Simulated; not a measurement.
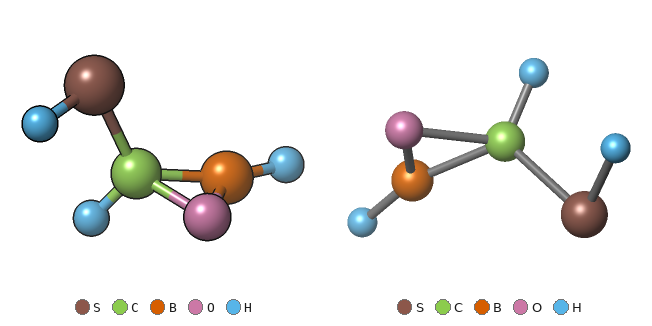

The same structure drawn twice, from different directions.

The computed structure is the end point of a PBE0-D4/def2-TZVP optimisation. No frequency run is at hand to confirm it as a minimum.

Which formula does it have?

Answer. CH₃BOS, 7 atoms: 1 carbon, 3 hydrogen, 1 boron, 1 oxygen and 1 sulfur.

Count the bonded pairs by element.

Answer. 1 C–S, 1 C–B, 1 S–H, 1 C–H, 1 B–O, 1 B–H, 1 C–O. Sticks follow a distance rule.

Give the symmetry (Schoenflies symbol).

Answer. C1.

More results for the same structure follow; atom numbers are the same in all pictures, views and colours differ.

## Shape

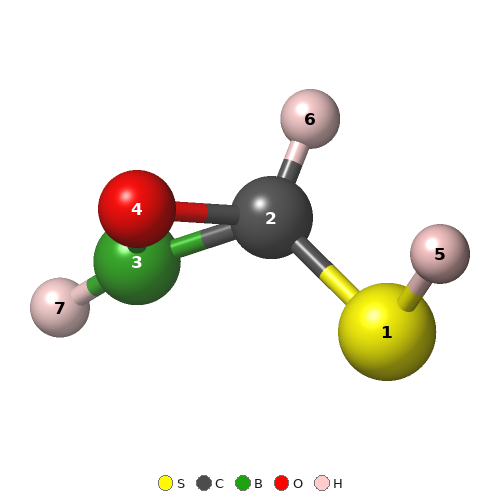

Atoms carry their numbers in the input. No frequency run is at hand to confirm it as a minimum.

Give these bond angles: C2–S1–H5, S1–C2–B3, S1–C2–O4, S1–C2–H6, B3–C2–O4, B3–C2–H6, O4–C2–H6, C2–B3–O4, C2–B3–H7, O4–B3–H7, C2–O4–B3.

```
   angle  degrees
C2–S1–H5     98.1
S1–C2–B3    121.9
S1–C2–O4    117.6
S1–C2–H6    115.4
B3–C2–O4     51.8
B3–C2–H6    121.2
O4–C2–H6    110.8
C2–B3–O4     63.9
C2–B3–H7    157.6
O4–B3–H7    138.5
C2–O4–B3     64.2
```

## Dipole moment

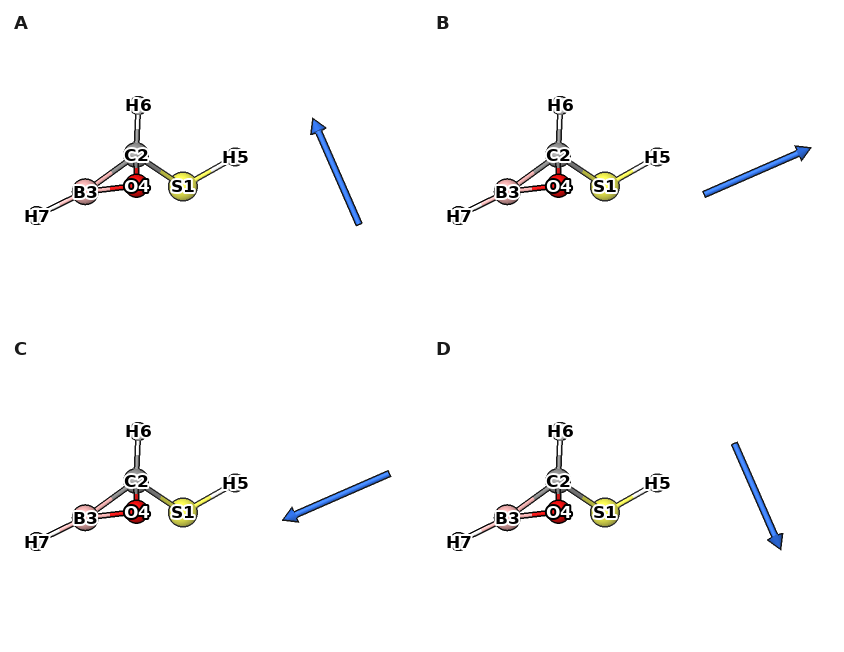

The same molecule four times, each with an arrow. No frequency run is at hand to confirm it as a minimum. Method: RKS PBE0-D4/def2-TZVP.

Which arrow points along the dipole moment, from the negative to the positive end?

Answer. A. The dipole moment is 1.16 D; it points from the side of S1, O4, H5 to the side of H6 (the outermost atoms at the two ends).

## Charges

The questions are on Mulliken charges. No frequency run is at hand to confirm it as a minimum. Properties computed with RKS PBE0-D4/def2-TZVP.

Which atom carries the highest charge (most positive or least negative)?

Answer. H5 (0.15 e).

And the lowest?

Answer. O4 (−0.20 e).

List the Mulliken charges.

| atom | value (e) |
| --- | --- |
| S1 | −0.17 |
| C2 | −0.07 |
| B3 | 0.09 |
| O4 | −0.20 |
| H5 | 0.15 |
| H6 | 0.14 |
| H7 | 0.06 |

## Electronic properties

No frequency run is at hand to confirm it as a minimum. Level of theory: RHF-CCSD(T), frozen core/def2-TZVPP.

What is the T1 diagnostic?

Answer. 0.016.

Mulliken values depend strongly on the basis set and can even reverse the polarity of a bond.

Wall times with 7 atoms in the input: CCSD(T)/def2-TZVPP, 16 s; PBE0-D4/def2-TZVP, 19 s. They ran on 2 threads of Intel Xeon 6975P-C. Launch command: `dft run in.yaml --threads 2 --pin off --events-out ev --progress --plain --max-ram 4352MiB`. The times give a sense of scale, and aren't a controlled comparison. The hosts were shared, so the times are rough. The program was a development build.
